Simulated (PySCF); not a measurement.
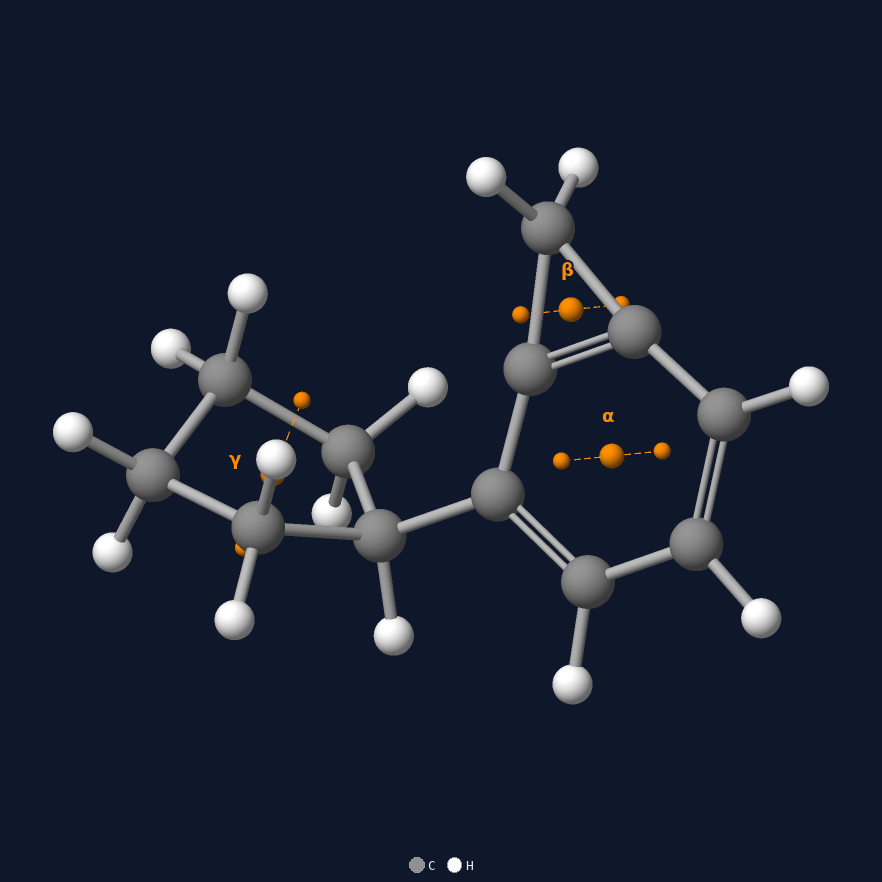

The small points mark where nucleus-independent chemical shifts (NICS) were computed: at the centre of each lettered ring and 1 Å above and below it. The geometry was computed by an optimisation with PBE0-D3(BJ)/def2-SVP. No frequency run is at hand to confirm it as a minimum. Properties computed with GIAO WP04/pcSseg-1 NMR shielding, non-relativistic, gas phase (PySCF 2.14.0).

Give NICS(0), NICS(1) and the out-of-plane component NICS(1)zz for each ring (means of the two sides).

```
ring  members  NICS(0)  NICS(1)  NICS(1)zz
   α       C6     −8.8    −11.2      −25.8
   β       C3    −22.1     −7.2      −13.6
   γ       C5     −4.4     −2.9       −3.3
```

Values in ppm.

Question: What do the values say about the ring currents?

Answer: Ring α: diatropic, as in an aromatic ring. Ring γ: weak, as in a non-aromatic ring. NICS is one index among several.

Timing: the WP04/pcSseg-1 NMR shielding run behind this (26 atoms in its input) took 63 s of wall time on 2 threads of Intel Xeon Platinum 8259CL, with a peak memory of 2.1 GiB. The host was shared with other jobs.
